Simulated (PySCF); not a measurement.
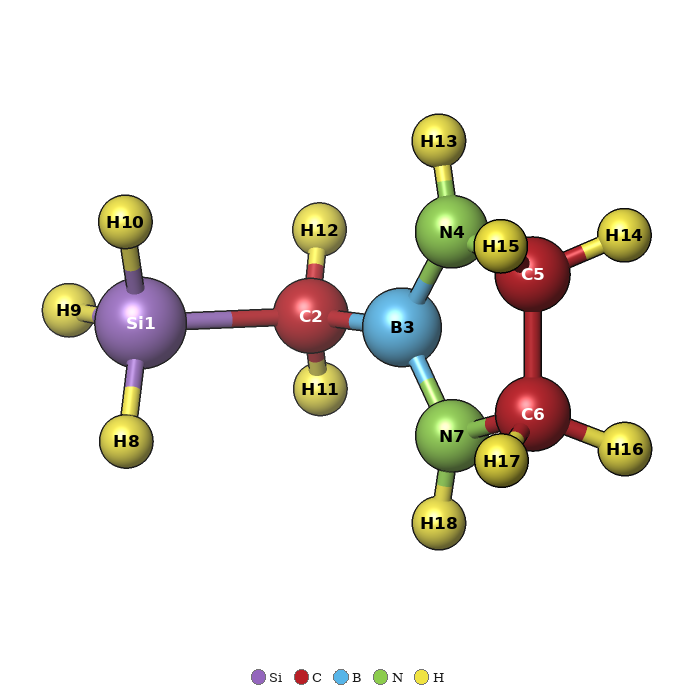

Charge +1, doublet. Computed geometry: GFN2-xTB optimisation. No frequency run is at hand to confirm it as a minimum. Properties computed with UKS B3LYP, pcH-1 on B C H N Si, non-relativistic (PySCF 2.14.0).

Give the isotropic hyperfine couplings (Fermi-contact term alone) of Si1, C2, B3, N4, C5, C6, N7, H8, H9, H10, H11, H12, H13, H14, H15, H16, H17, H18.

| atom | isotope | a_iso (MHz) |
| --- | --- | --- |
| Si1 | 29Si | 7.7 |
| C2 | 13C | 0.8 |
| B3 | 11B | −26.4 |
| N4 | 14N | 20.4 |
| C5 | 13C | −22.7 |
| C6 | 13C | −22.7 |
| N7 | 14N | 20.4 |
| H8 | 1H | 3.2 |
| H9 | 1H | −2.5 |
| H10 | 1H | 3.1 |
| H11 | 1H | −3.7 |
| H12 | 1H | −3.5 |
| H13 | 1H | −36.3 |
| H14 | 1H | 135.5 |
| H15 | 1H | 137.1 |
| H16 | 1H | 136.6 |
| H17 | 1H | 135.8 |
| H18 | 1H | −36.3 |

The geometry is semi-empirical. Around B, Si such bond lengths and angles can be off by a tenth of an ångström or more and by several degrees, and values that hang on the shape move with them.

Run time: the PySCF run behind this (18 atoms in its input) took 3.2 min on one thread of AMD EPYC, with a peak memory of 0.97 GiB. The host was shared with other jobs.
